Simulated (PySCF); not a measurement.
**Excited-state calculation of C6H5PS**

System: C6H5PS.
Method: TDDFT PBE0/def2-SVPD, vertical, gas phase, core orbitals frozen in the response (PySCF 2.14.0).

The geometry comes from this level: GFN2-xTB.

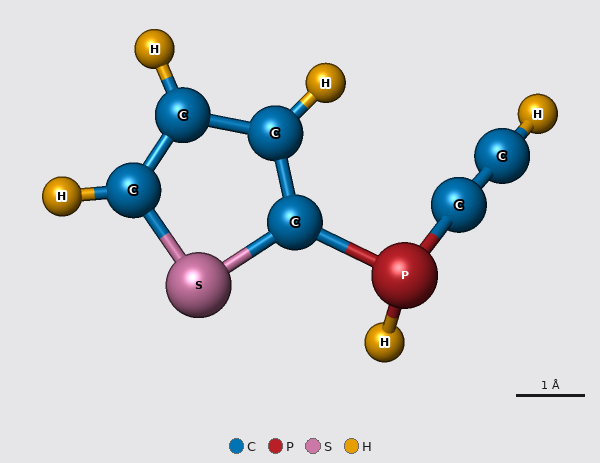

*The structure (ball-and-stick view, seen at a tilt).*

Bond lengths as drawn: C–C 1.20 to 1.41 Å, C–H 1.05 to 1.08 Å, C–P 1.76 to 1.82 Å, C–S 1.72 to 1.74 Å and H–P 1.41 Å.

**Input file**
```
{"job": {"kind": "uv", "xc": "PBE0", "basis": "def2-SVPD", "nstates": 6, "ntriplets": 2}, "charge": 0, "multiplicity": 1}
C     -3.211396     0.743325    -0.233114
C     -2.428545    -0.168806    -0.264143
P     -1.347002    -1.545760    -0.478411
C      0.193586    -0.719326     0.024736
C      0.589018     0.560227    -0.235632
C      1.906253     0.827711     0.195084
C      2.503570    -0.253668     0.755492
S      1.473029    -1.628777     0.770152
H     -3.884068     1.547817    -0.158376
H     -1.618348    -2.099170     0.784823
H     -0.052369     1.285732    -0.703996
H      2.383530     1.786076     0.092014
H      3.488353    -0.334894     1.170728
```

The first line tells a small driver script what to run in PySCF; the rest is the geometry in Å.

Hardware: 1 CPU thread, shared host.

Launched with:
```bash
OMP_NUM_THREADS=1 python <driver script> task.json out
```

**The program's output**
```
coarse grid: 12864 points
cycle   1  E = -970.0065612204  dE =  1.370e+00  |g| = 4.211e-01  |ddm| = 8.417e+00
cycle   2  E = -969.9612356040  dE =  4.533e-02  |g| = 5.672e-01  |ddm| = 2.641e+00
cycle   3  E = -970.0518491976  dE = -9.061e-02  |g| = 1.114e-01  |ddm| = 1.819e+00
cycle   4  E = -970.0554099954  dE = -3.561e-03  |g| = 3.619e-02  |ddm| = 3.863e-01
cycle   5  E = -970.0557202214  dE = -3.102e-04  |g| = 1.477e-02  |ddm| = 1.116e-01
cycle   6  E = -970.0557660640  dE = -4.584e-05  |g| = 6.553e-03  |ddm| = 4.025e-02
cycle   7  E = -970.0557777694  dE = -1.171e-05  |g| = 1.518e-03  |ddm| = 1.400e-02
cycle   8  E = -970.0557783342  dE = -5.649e-07  |g| = 3.818e-04  |ddm| = 3.036e-03
final grid: 117784 points
cycle   9  E = -970.1657328431  dE = -2.161e-05  |g| = 8.662e-03  |ddm| = 1.829e-01
cycle  10  E = -970.1657004592  dE =  3.238e-05  |g| = 1.345e-02  |ddm| = 4.818e-02
cycle  11  E = -970.1657531222  dE = -5.266e-05  |g| = 1.483e-03  |ddm| = 3.934e-02
cycle  12  E = -970.1657537613  dE = -6.391e-07  |g| = 3.721e-04  |ddm| = 4.644e-03
cycle  13  E = -970.1657537957  dE = -3.439e-08  |g| = 9.742e-05  |ddm| = 1.098e-03
cycle  14  E = -970.1657537975  dE = -1.868e-09  |g| = 5.268e-05  |ddm| = 3.001e-04
cycle  15  E = -970.1657537981  dE = -6.098e-10  |g| = 2.149e-05  |ddm| = 1.209e-04
```

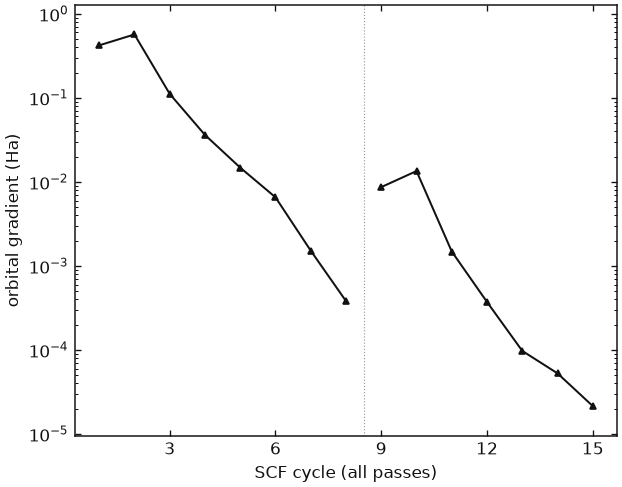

*Convergence of the self-consistent field: orbital gradient against the SCF cycle. The dotted line marks the change from a coarse to the final integration grid.*

The first 8 cycles use a coarse grid, the final grid takes over at cycle 9, and the field converges after 15 cycles in all.

```
converged SCF energy = -970.1657537981

Static polarisability (au): isotropic 109.519, principal 72.256 112.781 143.519

Singlet excitations
state   eV       nm        f      main configurations
  1   4.8814    254.0   0.04266   H->L+1 0.68, H->L 0.28
  2   5.0947    243.4   0.14117   H->L 0.68, H->L+1 0.27
  3   5.5576    223.1   0.03407   H->L+2 0.76, H-1->L 0.12
  4   5.7005    217.5   0.01255   H-2->L+1 0.35, H-1->L 0.21, H-1->L+1 0.20
  5   5.8142    213.2   0.03062   H-1->L 0.29, H->L+3 0.29, H->L+2 0.16
  6   5.8622    211.5   0.02064   H->L+3 0.36, H-1->L+1 0.22, H-1->L 0.20

Triplet excitations (Tamm-Dancoff, eV): 3.4960 4.4850
```

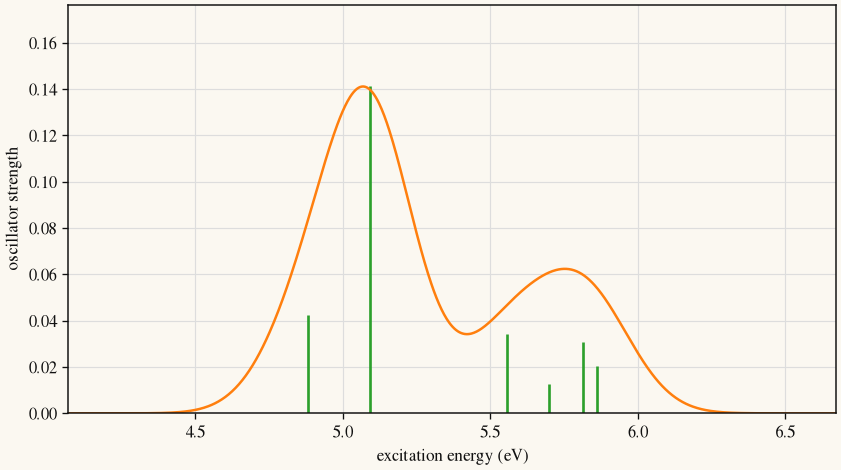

*Computed excitations as sticks (degenerate states added up, dark ones marked on the axis), with a Gaussian envelope of 0.35 eV full width at half maximum, scaled to the tallest.*

Of the 6 states the lowest lies at 4.88 eV (f = 0.043); the strongest line is at 5.09 eV, or 243 nm (f = 0.141).

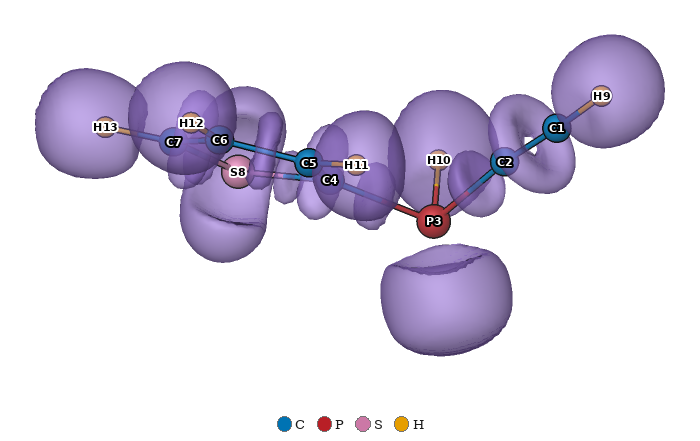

*Isosurface of the electron localisation function at 0.85 (purple), seen from the side. Core shells and regions of very low density are left out.*

Values along the shortest contacts: C–C (1.20 Å): the ELF peaks at about 0.85 between the atoms (a double or triple bond).

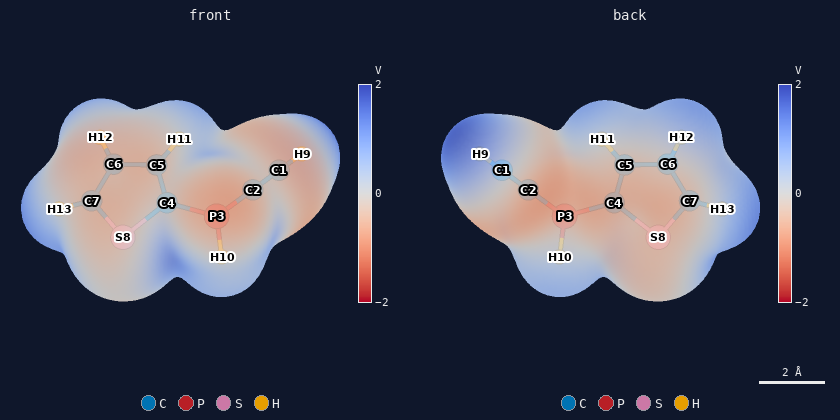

*The electrostatic potential painted on the density surface at 0.002 e/bohr³, seen at a tilt and from behind; the colour scale runs from red (negative) to blue (positive).*

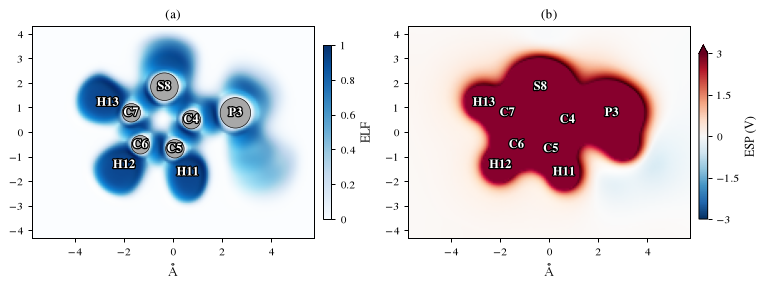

*(a) electron localisation function; (b) electrostatic potential on the plane of atoms C7, C6 and H12. Grey discs, where drawn, cover atomic cores.*

Atoms in the plane: P, C, S and H. C–H (1.08 Å): the ELF climbs to about 1 towards the hydrogen, as it does in any bond to H (a covalent bond by its length). C–C (1.36 Å): the ELF peaks at about 0.95 between the atoms; a multiple bond by its length, whose ELF region spreads away from the axis. C–P (1.82 Å): the ELF peaks at about 0.95 between the atoms (a covalent bond).

**Results in brief**

```json
{"quantity": "outcome", "value": "converged"}
{"quantity": "total energy", "value": "−970.165754 hartree"}
{"quantity": "HOMO", "value": "−6.57 eV"}
{"quantity": "LUMO", "value": "−0.79 eV"}
{"quantity": "dipole moment", "value": "1.31 D"}
{"quantity": "mean polarisability", "value": "109.52 a.u."}
{"quantity": "lowest singlet excitation", "value": "4.88 eV"}
{"quantity": "wall time", "value": "39 s"}
{"quantity": "peak memory", "value": "0.84 GiB"}
```

Hardware used: one thread of Arm Neoverse V1. The machine was shared with other jobs.
